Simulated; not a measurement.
```sh
dft run in.yaml --threads 4 --pin off --events-out ev --progress --plain --max-ram 9574MiB
```

```yaml
crystal:
  periodic: [false, false, false]
  atoms:
    - {symbol: Al, position_ang: [0.469029, -0.865722, 0.787123]}
    - {symbol: C, position_ang: [1.665496, 0.386550, -0.166248]}
    - {symbol: H, position_ang: [0.436488, -2.397605, 0.300025]}
    - {symbol: H, position_ang: [0.234743, -0.635260, 2.360936]}
    - {symbol: N, position_ang: [-1.357705, -0.295677, 0.120896]}
    - {symbol: C, position_ang: [-1.628224, 0.626703, -0.699346]}
    - {symbol: H, position_ang: [1.616838, 0.287213, -1.256597]}
    - {symbol: H, position_ang: [1.481308, 1.437111, 0.085702]}
    - {symbol: H, position_ang: [2.706377, 0.186421, 0.110429]}
    - {symbol: H, position_ang: [-2.166947, -0.798498, 0.476853]}
    - {symbol: H, position_ang: [-0.809456, 1.205112, -1.120245]}
    - {symbol: H, position_ang: [-2.647947, 0.863853, -0.999529]}
basis:
  gaussian: {orbitals: "def2-QZVPP.json"}
correlation: {method: mp2}
```

The computed structure is the end point of a PBE0-D4/def2-TZVP optimisation.

What structure does this define?

It has 12 atoms: 2 carbon, 8 hydrogen, 1 aluminium and 1 nitrogen (C₂H₈AlN). This geometry has Cs symmetry. Coordination: 1 Al tetrahedral; 1 C tetrahedral; 1 N trigonal planar; 1 C trigonal planar.

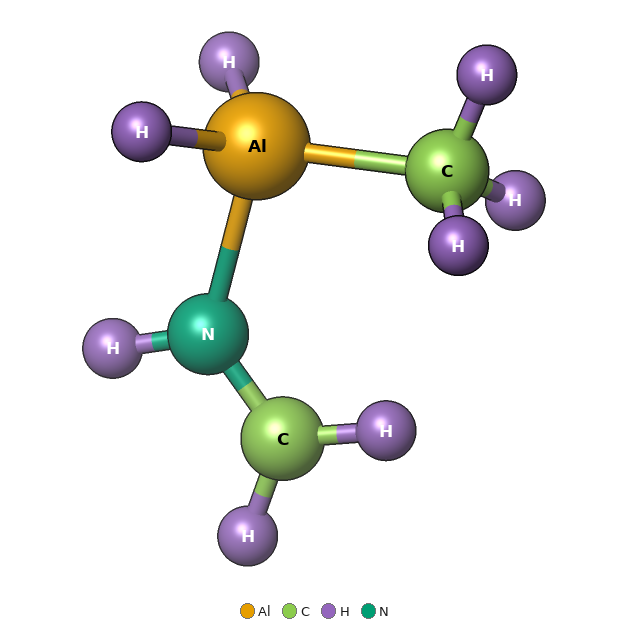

Cost: the MP2/def2-QZVPP run behind this (12 atoms in its input) took 15 s (wall time) on 4 threads of Arm Neoverse V2. The host was shared, and the program was a development build.
